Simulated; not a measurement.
# Geometry relaxation, with input and output: AlHBrCl2F

AlHBrCl2F, computed with RKS BHLYP-D4/def2-SVP.

The input holds or restrains some coordinates. It belongs to a series of runs on one base structure; here: pulled along the bonds that form and break, towards end A. Figures and captions count atoms from 1; the log counts them from 0 in places.

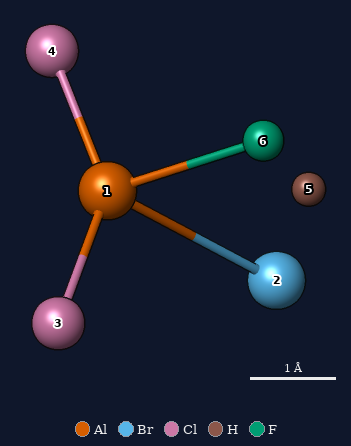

**Figure 1.** The structure as given in the input (ball-and-stick view, seen at a tilt; atoms are numbered from 1 in the order of the input). Sticks mark near contacts.

Input file:
```yaml
crystal:
  periodic: [false, false, false]
  atoms:
    - { symbol: Al, position_ang: [-0.4766, -0.632, -0.2808] }
    - { symbol: Br, position_ang: [1.2962, 1.4085, -1.0651] }
    - { symbol: Cl, position_ang: [0.653, -2.2948, -0.2917] }
    - { symbol: Cl, position_ang: [-2.3111, 0.0833, -0.6832] }
    - { symbol: H, position_ang: [0.7558, 1.0767, 0.8195] }
    - { symbol: F, position_ang: [0.0827, 0.3583, 1.5013] }
basis:
  gaussian: { orbitals: def2-SVP }
hamiltonian:
  xc: { name: BHLYP }
  dispersion: d4
relax:
  f_tol: 0.15
  max_steps: 25
  restrain:
    - { distance: [0, 5], at: 3.08, k: 30.0 }
    - { distance: [4, 1], at: 2.81, k: 30.0 }
    - { distance: [0, 1], at: 2.41, k: 30.0 }
    - { distance: [4, 5], at: 0.88, k: 30.0 }
output:
  orbitals: {}
```

Run on 2 threads of AMD EPYC (Zen 3), 16 GiB of memory available, shared host.

Command:
```bash
dft run input.yaml --threads 2 --pin off --max-ram 3072MiB --backend cpu --events-out ev --progress --plain --runs-dir out
```

Log:
```
The last accepted step is kept in [file] (removed where the run ends without a failure and the disk answers)
Engine: dft, x86_64-unknown-linux-gnu
Functional definition: BHLYP
  parameter a = 0.5
  exchange = (1 - a)*b88_x + a*exact_x
  correlation = lyp_c
1041 factors; integrals over basis functions are off by at most 2.8e-4 eV
mean field evaluation 1: about -104403.1024 eV, gradient 2.9e1 eV
mean field evaluation 2: about -104403.0966 eV, gradient 3.3e1 eV
mean field evaluation 4: about -104404.8603 eV, gradient 1.2e0 eV
mean field evaluation 8: about -104404.8852 eV, gradient 9.0e-3 eV
mean field -104404.88525001 eV, -3836.8087647650 hartree, gradient 3.7e-5 eV, S^2 0.000000; 0 other end points of the search recorded, 0 dependent functions left out
the calculation of the forces begins
reference -104404.88541862 eV, -3836.8087709611 hartree; 46, 46 occupied and 59, 59 virtual orbitals, 1041 factors
relax step   1: F+E_penalty+E_count = -104405.17638139 eV  Δ(F+E_penalty+E_count) = +0.000e0 eV  max|allowed force component| = 3.280e0 eV/Å  E_restraint = 28.08618036 eV  max|allowed force component, restraints' pulls added| = 2.959e1 eV/Å  Δτ_max = 0.0000 Å  (25 SCF iters, accepted)
  distance Al 0 - F 5 = 2.1141 Å
  distance H 4 - Br 1 = 1.9884 Å
  distance Al 0 - Br 1 = 2.8145 Å
  distance H 4 - F 5 = 1.1975 Å
these checks for a lower state are left out or cut short: starts, cluster_reference, orbital_swaps, neighbouring_geometries, increment
1041 factors; integrals over basis functions are off by at most 3.9e-4 eV
mean field evaluation 16: about -104404.3352 eV, gradient 1.5e1 eV
mean field -104405.13142142 eV, -3836.8178113972 hartree, gradient 2.4e-5 eV, S^2 0.000000; 0 other end points of the search recorded, 0 dependent functions left out
the calculation of the forces begins
reference -104405.13158924 eV, -3836.8178175646 hartree; 46, 46 occupied and 59, 59 virtual orbitals, 1041 factors
relax step   2: F+E_penalty+E_count = -104405.42045240 eV  Δ(F+E_penalty+E_count) = -2.441e-1 eV  max|allowed force component| = 2.971e0 eV/Å  E_restraint = 12.10389672 eV  max|allowed force component, restraints' pulls added| = 1.950e1 eV/Å  Δτ_max = 0.1948 Å  (35 SCF iters, accepted)
  distance Al 0 - F 5 = 2.4220 Å
  distance H 4 - Br 1 = 2.2911 Å
  distance Al 0 - Br 1 = 2.6991 Å
  distance H 4 - F 5 = 1.0254 Å
these checks for a lower state are left out or cut short: starts, cluster_reference, orbital_swaps, neighbouring_geometries, increment
1041 factors; integrals over basis functions are off by at most 5.3e-4 eV
mean field -104405.35962293 eV, -3836.8261976482 hartree, gradient 1.4e-5 eV, S^2 0.000000; 0 other end points of the search recorded, 0 dependent functions left out
the calculation of the forces begins
reference -104405.35979010 eV, -3836.8262037914 hartree; 46, 46 occupied and 59, 59 virtual orbitals, 1041 factors
relax step   3: F+E_penalty+E_count = -104405.65160009 eV  Δ(F+E_penalty+E_count) = -2.311e-1 eV  max|allowed force component| = 2.295e0 eV/Å  E_restraint = 3.31544816 eV  max|allowed force component, restraints' pulls added| = 1.072e1 eV/Å  Δτ_max = 0.1949 Å  (29 SCF iters, accepted)
  distance Al 0 - F 5 = 2.7230 Å
  distance H 4 - Br 1 = 2.5430 Å
  distance Al 0 - Br 1 = 2.5591 Å
  distance H 4 - F 5 = 0.8887 Å
these checks for a lower state are left out or cut short: starts, cluster_reference, orbital_swaps, neighbouring_geometries, increment
1041 factors; integrals over basis functions are off by at most 5.9e-4 eV
mean field evaluation 32: about -104405.5451 eV, gradient 2.2e-1 eV
mean field -104405.56741786 eV, -3836.8338339712 hartree, gradient 1.2e-5 eV, S^2 0.000000; 0 other end points of the search recorded, 0 dependent functions left out
the calculation of the forces begins
reference -104405.56758280 eV, -3836.8338400325 hartree; 46, 46 occupied and 59, 59 virtual orbitals, 1041 factors
relax step   4: F+E_penalty+E_count = -104405.85773003 eV  Δ(F+E_penalty+E_count) = -2.061e-1 eV  max|allowed force component| = 1.957e0 eV/Å  E_restraint = 0.08692769 eV  max|allowed force component, restraints' pulls added| = 3.475e0 eV/Å  Δτ_max = 0.1948 Å  (29 SCF iters, accepted)
  distance Al 0 - F 5 = 3.0157 Å
  distance H 4 - Br 1 = 2.7831 Å
  distance Al 0 - Br 1 = 2.3798 Å
  distance H 4 - F 5 = 0.8748 Å
these checks for a lower state are left out or cut short: starts, cluster_reference, orbital_swaps, neighbouring_geometries, increment
1041 factors; integrals over basis functions are off by at most 5.7e-4 eV
mean field -104405.74208546 eV, -3836.8402528871 hartree, gradient 9.6e-6 eV, S^2 0.000000; 0 other end points of the search recorded, 0 dependent functions left out
the calculation of the forces begins
reference -104405.74225198 eV, -3836.8402590066 hartree; 46, 46 occupied and 59, 59 virtual orbitals, 1041 factors
relax step   5: F+E_penalty+E_count = -104406.02782848 eV  Δ(F+E_penalty+E_count) = -1.701e-1 eV  max|allowed force component| = 1.286e0 eV/Å  E_restraint = 0.04751805 eV  max|allowed force component, restraints' pulls added| = 4.106e-1 eV/Å  Δτ_max = 0.2000 Å  (28 SCF iters, accepted)
  distance Al 0 - F 5 = 3.0535 Å
  distance H 4 - Br 1 = 2.8042 Å
  distance Al 0 - Br 1 = 2.3698 Å
  distance H 4 - F 5 = 0.9085 Å
these checks for a lower state are left out or cut short: starts, cluster_reference, orbital_swaps, neighbouring_geometries, increment
1041 factors; integrals over basis functions are off by at most 5.8e-4 eV
mean field -104405.77406711 eV, -3836.8414281909 hartree, gradient 9.5e-6 eV, S^2 0.000000; 0 other end points of the search recorded, 0 dependent functions left out
the calculation of the forces begins
reference -104405.77423464 eV, -3836.8414343473 hartree; 46, 46 occupied and 59, 59 virtual orbitals, 1041 factors
relax step   6: F+E_penalty+E_count = -104406.05819032 eV  Δ(F+E_penalty+E_count) = -3.036e-2 eV  max|allowed force component| = 1.181e0 eV/Å  E_restraint = 0.04119193 eV  max|allowed force component, restraints' pulls added| = 2.434e-1 eV/Å  Δτ_max = 0.1683 Å  (29 SCF iters, accepted)
  distance Al 0 - F 5 = 3.0682 Å
  distance H 4 - Br 1 = 2.8042 Å
  distance Al 0 - Br 1 = 2.3645 Å
  distance H 4 - F 5 = 0.9024 Å
these checks for a lower state are left out or cut short: starts, cluster_reference, orbital_swaps, neighbouring_geometries, increment
1041 factors; integrals over basis functions are off by at most 5.7e-4 eV
mean field -104405.77812184 eV, -3836.8415771996 hartree, gradient 1.2e-5 eV, S^2 0.000000; 0 other end points of the search recorded, 0 dependent functions left out
the calculation of the forces begins
reference -104405.77828995 eV, -3836.8415833772 hartree; 46, 46 occupied and 59, 59 virtual orbitals, 1041 factors
relax step   7: F+E_penalty+E_count = -104406.06111664 eV  Δ(F+E_penalty+E_count) = -2.926e-3 eV  max|allowed force component| = 1.135e0 eV/Å  E_restraint = 0.04350752 eV  max|allowed force component, restraints' pulls added| = 1.351e-1 eV/Å  Δτ_max = 0.0659 Å  (29 SCF iters, accepted)
  distance Al 0 - F 5 = 3.0681 Å
  distance H 4 - Br 1 = 2.8084 Å
  distance Al 0 - Br 1 = 2.3640 Å
  distance H 4 - F 5 = 0.9052 Å
1041 factors; integrals over basis functions are off by at most 5.7e-4 eV
mean field evaluation 64: about -104405.7564 eV, gradient 4.3e-1 eV
```

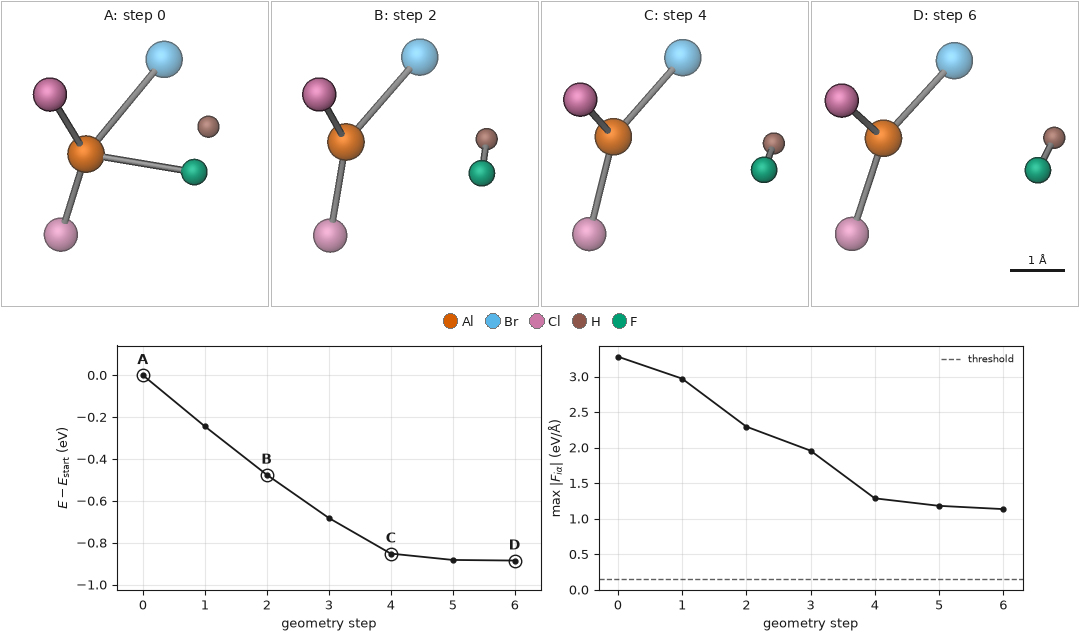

**Figure 2.** Frames of the restrained relaxation (ball-and-stick view, seen at a tilt) above the curves, on which the letters mark them (the first geometry is step 0 here and step 1 in the log).

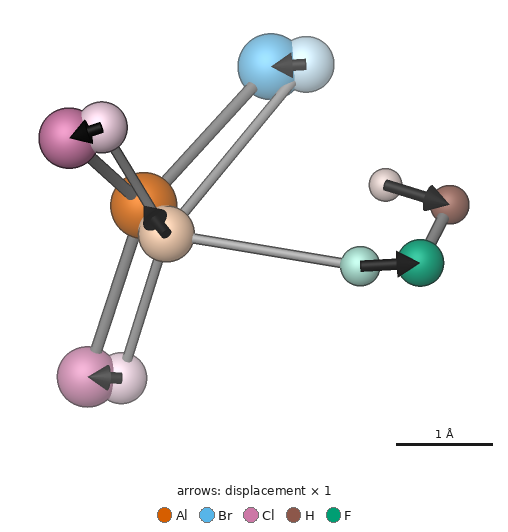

**Figure 3.** Start (faint) and end (solid) with the displacements as black arrows, at true length (ball-and-stick view, seen at a tilt). The two geometries are laid on each other by the best rigid fit. After 6 geometry steps the energy has fallen by 0.885 eV. The largest force component goes from 3.3 to 1.1 eV/Å. The largest move after the best rigid fit is that of H5, 0.74 Å. By element the largest moves are H 0.74 Å, F 0.63 Å, Al 0.49 Å, Br 0.37 Å, Cl 0.37 Å. Among the contacts that change: Al1–F6 2.114 → 3.068 Å, Al1–Br2 2.815 → 2.364 Å, H5–F6 1.198 → 0.905 Å, Al1–Cl3 2.010 → 2.069 Å. New bonds form: H5–F6 (1.20 → 0.91 Å). Among the angles that change: Cl3–Al1–Cl4 143.7° → 122.6°, Br2–Al1–Cl3 104.1° → 118.2°, Br2–Al1–Cl4 105.1° → 118.4°. (Atoms are counted from 1 in the order of the input.)

```
mean field -104405.77812184 eV, -3836.8415771996 hartree, gradient 1.2e-5 eV, S^2 0.000000; 1 other end points of the search recorded, 0 dependent functions left out
the calculation of the forces begins
reference -104405.77828995 eV, -3836.8415833772 hartree; 46, 46 occupied and 59, 59 virtual orbitals, 1041 factors
Total energy: -104406.06128474 eV, -3836.8519832442 hartree
Atom 0 at    -0.357554    -0.569015    -0.763834 Å, force     0.938737     1.134694    -0.114843 eV/Å
Atom 1 at     1.136292     1.192579    -1.267326 Å, force    -0.860564    -1.004481     0.348032 eV/Å
Atom 2 at     0.420820    -2.471156    -0.525218 Å, force    -0.021791     0.040415     0.053053 eV/Å
Atom 3 at    -2.389265    -0.205320    -0.900805 Å, force     0.030299    -0.002129     0.056904 eV/Å
Atom 4 at     0.874365     1.319177     1.526006 Å, force     0.529307     0.557399    -0.427206 eV/Å
Atom 5 at     0.315343     0.733736     1.931177 Å, force    -0.615988    -0.725898     0.084060 eV/Å
Dipole moment:     0.125388     0.142768    -0.005587 e Å
```

Trajectory as extended XYZ (Å, eV, eV/Å), 7 frames, from step=1 to step=7:
```
6
Properties=species:S:1:pos:R:3:forces:R:3 step=1 energy=-104405.17638
Al   -0.4766   -0.6320   -0.2808    2.1567   2.8583   1.3997
Br    1.2962    1.4085   -1.0651   -1.2086  -1.2088   1.4156
Cl    0.6530   -2.2948   -0.2917    0.2666  -1.0679  -0.0810
Cl   -2.3111    0.0833   -0.6832   -1.0703   0.0243  -0.2648
H     0.7558    1.0767    0.8195   -1.3930  -1.6138   0.8104
F     0.0827    0.3583    1.5013    1.2486   1.0078  -3.2799
6
Properties=species:S:1:pos:R:3:forces:R:3 step=2 energy=-104405.42045
Al   -0.4372   -0.6136   -0.4572    2.1605   2.7100   0.1995
Br    1.2644    1.3465   -1.1972   -1.4408  -1.5772   0.9304
Cl    0.6561   -2.3072   -0.2952    0.0710  -0.8284   0.0507
Cl   -2.3228    0.0832   -0.6888   -0.7835  -0.1040  -0.0703
H     0.6971    1.0362    1.0007   -1.4385  -1.4861   1.8605
F     0.1422    0.4549    1.6377    1.4313   1.2857  -2.9708
6
Properties=species:S:1:pos:R:3:forces:R:3 step=3 energy=-104405.65160
Al   -0.3966   -0.5955   -0.6470    1.8600   2.2954  -0.1293
Br    1.2217    1.2769   -1.2981   -1.4337  -1.6118   0.6680
Cl    0.6542   -2.3157   -0.2926   -0.1943  -0.4100  -0.0087
Cl   -2.3301    0.0797   -0.6870   -0.3031  -0.2761  -0.0362
H     0.6573    1.0157    1.1676    1.4775   1.5823  -1.4525
F     0.1935    0.5389    1.7571   -1.4064  -1.5797   0.9586
6
Properties=species:S:1:pos:R:3:forces:R:3 step=4 energy=-104405.85773
Al   -0.3423   -0.5600   -0.8307    1.0871   1.3742   0.2713
Br    1.1637    1.1912   -1.4040   -0.9414  -1.0662   0.3674
Cl    0.6194   -2.3212   -0.3053   -0.3449   0.0036  -0.1780
Cl   -2.3225    0.0444   -0.6958    0.1256  -0.3447  -0.1259
H     0.6714    1.0604    1.3321    1.8069   1.9065  -1.9572
F     0.2103    0.5852    1.9038   -1.7331  -1.8733   1.6224
6
Properties=species:S:1:pos:R:3:forces:R:3 step=5 energy=-104406.02783
Al   -0.3349   -0.5572   -0.7919    0.9337   1.2864   0.0103
Br    1.1488    1.2032   -1.3537   -0.8656  -1.0586   0.4233
Cl    0.5204   -2.4058   -0.4379   -0.1186  -0.0084  -0.0224
Cl   -2.3495   -0.0958   -0.7767    0.0163  -0.1418  -0.0374
H     0.8319    1.1264    1.4315    0.4936   0.4250  -0.3057
F     0.1834    0.7291    1.9286   -0.4594  -0.5026  -0.0680
6
Properties=species:S:1:pos:R:3:forces:R:3 step=6 energy=-104406.05819
Al   -0.3469   -0.5635   -0.8188    0.9306   1.1808   0.1746
Br    1.1514    1.2067   -1.2794   -0.8770  -1.0372   0.2513
Cl    0.4382   -2.4461   -0.4728   -0.0258   0.0234  -0.0493
Cl   -2.3799   -0.1831   -0.8395    0.0373  -0.0206  -0.0515
H     0.8640    1.2722    1.5093    0.6725   0.6551  -0.4863
F     0.2732    0.7139    1.9011   -0.7377  -0.8015   0.1613
6
Properties=species:S:1:pos:R:3:forces:R:3 step=7 energy=-104406.06112
Al   -0.3576   -0.5690   -0.7638    0.9387   1.1347  -0.1148
Br    1.1363    1.1926   -1.2673   -0.8606  -1.0045   0.3480
Cl    0.4208   -2.4712   -0.5252   -0.0218   0.0404   0.0531
Cl   -2.3893   -0.2053   -0.9008    0.0303  -0.0021   0.0569
H     0.8744    1.3192    1.5260    0.5293   0.5574  -0.4272
F     0.3153    0.7337    1.9312   -0.6160  -0.7259   0.0841
```

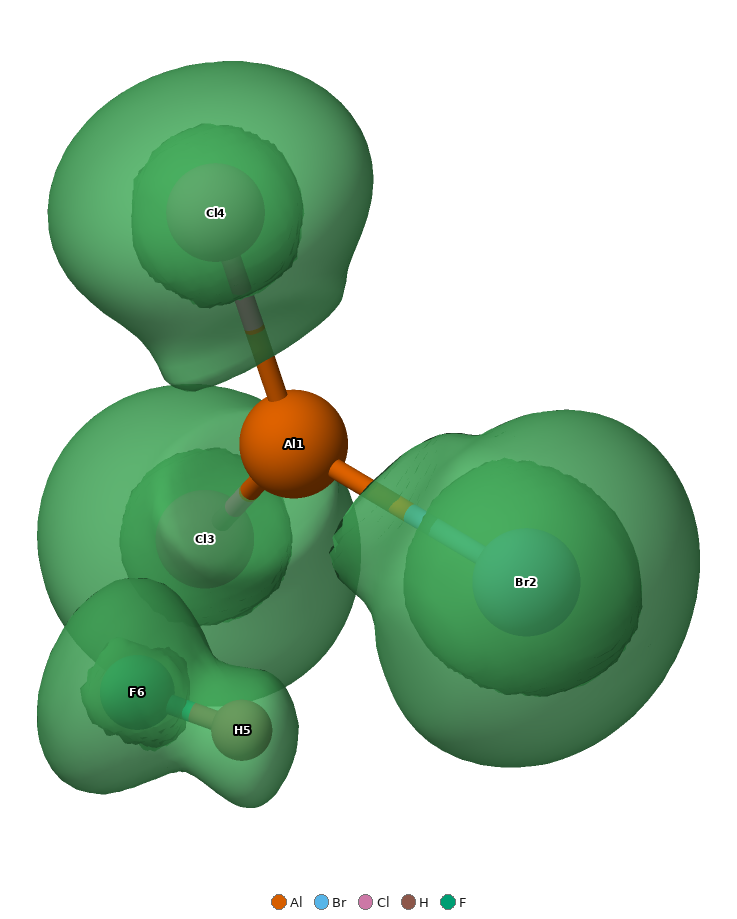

**Figure 4.** Isosurface of the electron localisation function at 0.75 (green), seen at an oblique angle. Core shells and regions of very low density are left out. Values along some short contacts: Al1···F6 (3.07 Å): the ELF is only about 0 between them (a non-bonded, intermolecular contact). Al–Cl (2.07 Å): the ELF peaks at about 0.90 in the valence shell of Cl, 0.9 Å from its nucleus, and is about 0.80 at the midpoint.

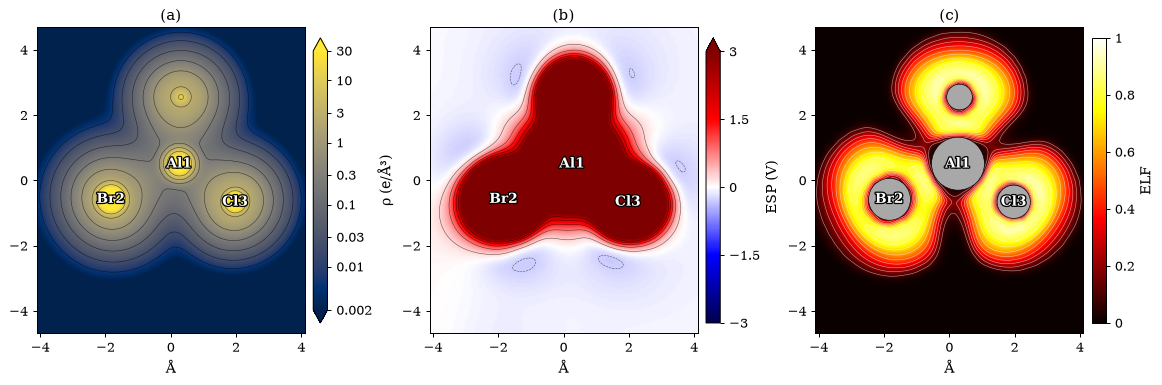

**Figure 5.** (a) electron density; (b) electrostatic potential; (c) electron localisation function on the plane of atoms Br2, Al1 and Cl3. Grey discs, where drawn, cover atomic cores. Al–Cl (2.07 Å): ρ at the midpoint is about 0.75 e/Å³; the ELF peaks at about 0.90 in the valence shell of Cl, 0.9 Å from its nucleus, and is about 0.80 at the midpoint.

Summary:

- outcome: converged under the restraints of the input
- total energy: −104406.0613 eV
- mean-field energy: −104405.7783 eV
- largest force (length of the vector) at the end, held atoms and coordinates included: 1.477 eV/Å
- wall time: 19 s (CPU time 37 s)
- peak memory: 0.29 GiB
